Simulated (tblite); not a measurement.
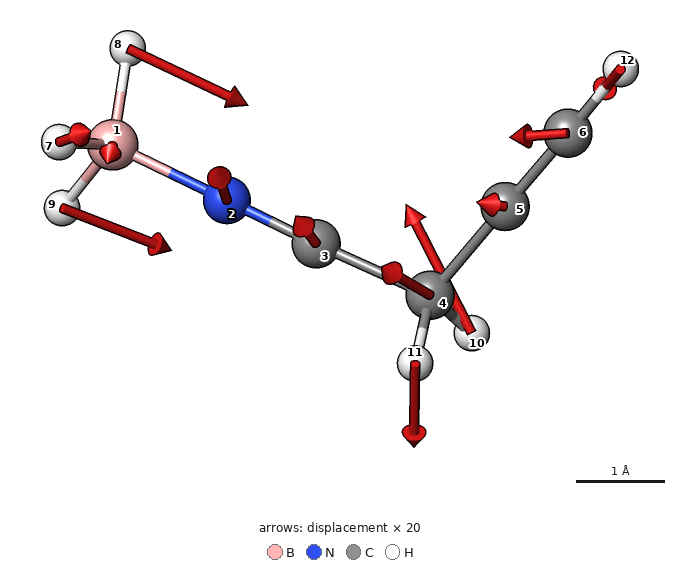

A relaxation of C4H6BN. The starting structure is drawn; red arrows show the displacements, 20 times their true length. The two geometries are superimposed by the best rigid fit.

Style: ball-and-stick. Shown at a tilt.

Level of theory: tblite, GFN2-xTB geometry optimisation, gas phase. 

Atoms of which element are displaced furthest, and by how much?

Hydrogen: up to 0.083 Å, against 0.052 Å for carbon.

What did the optimiser do to the structure, and how much energy did it gain?

The largest move after the best rigid fit is that of H10, 0.083 Å. Largest moves by element: H 0.083 Å, C 0.052 Å, N 0.044 Å, B 0.017 Å. Some distances before and after: C5–C6 1.220 → 1.195 Å, C4–C5 1.471 → 1.456 Å, C4–H11 1.109 → 1.096 Å, C3–C4 1.453 → 1.442 Å. Bond angles that change, for instance: H7–B1–H9 107.7° → 113.0°, C5–C4–H11 105.3° → 109.7°, N2–B1–H8 109.7° → 105.7°. Over 36 geometry steps the energy falls by 0.104 eV.

Cost: the GFN2-xTB geometry optimisation behind this (12 atoms in its input) took 0.21 s of wall time on one thread of Arm Neoverse N1, with a peak memory of 0.18 GiB. The host was shared with other jobs, which can slow a run.
